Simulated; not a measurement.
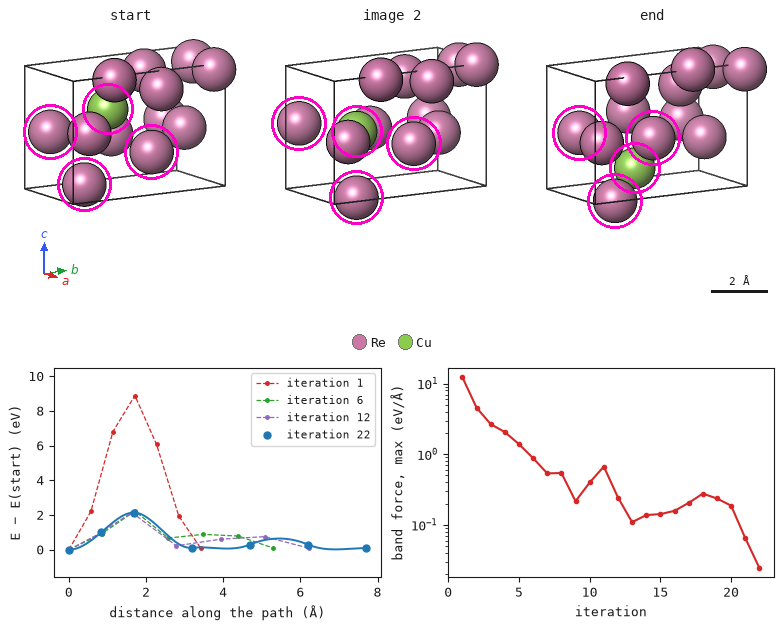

A nudged-elastic-band calculation for Re with an interstitial Cu (13 atoms in the cell). Images are numbered from 0 (start) to 6 (end). The plot follows the band through its iterations. A spheres-only model of the simulation cell (origin moved), seen slightly off an axis. The atoms that move most are ringed.

Method: DFT PBE-D3(BJ), scalar-relativistic, plane waves, PAW. Set-up: plane-wave cutoff 420 eV; k-point mesh 4 × 3 × 4; Fermi-Dirac smearing 0.1 eV; 5 movable images; climbing image; force threshold 0.05 eV/Å; iteration limit 32; starting path by image-dependent pair potential.

Question: Judge this run.

Answer: The run is converged, with reservations. The band converged in 22 iterations. The largest component of the band force went from 12 to 0.025 eV/Å. The climbing image converged on the top of the path. A check of its curvatures didn't confirm a first-order saddle. The first iteration put the highest image at 8.89 eV. Forward barrier 2.14 eV, backward barrier 2.05 eV, with image 2 at the top; the reaction energy is +0.09 eV. The profile has 2 maxima (images 2, 5) with a dip at image 3 (+0.11 eV), so the process runs in steps.

Limits of the set-up: the periodic images lie only 4.5 Å apart, so the values are limited by the cell's size.

Time and hardware: the PBE-D3(BJ) path search behind this (13 atoms in its input) needed 48 min (wall time) on 4 threads of Arm Neoverse V2, with a peak memory of 3.3 GiB. Launch command: `dft run input.yaml --threads 4 --pin off --max-ram 10240MiB --backend cpu --events-out ev --progress --plain --runs-dir out`. The host was shared with other jobs. The program was a development build.
